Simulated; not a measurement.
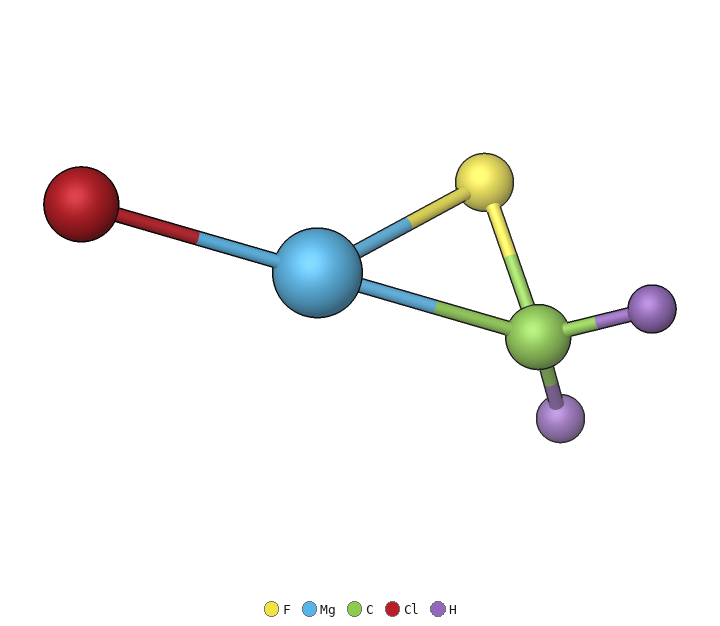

A ball-and-stick model of a molecule. Every bond is drawn as one stick, whatever its order.

Computed geometry: PBE-D4/def2-SVP optimisation. No frequency run is at hand to confirm it as a minimum.

### Count the atoms of each element.

CH₂ClFMg, 6 atoms: 1 carbon, 2 hydrogen, 1 chlorine, 1 fluorine and 1 magnesium.

### How many sets of symmetry-equivalent atoms are there?

5: 1 F, 1 Mg, 1 C, 1 Cl, 2 H.

### What is the point group of this geometry?

Cs.

Timing: the run behind this (6 atoms in its input) took 10 s of wall time on 2 threads of Arm Neoverse V2. The host was shared, and the program was a development build.
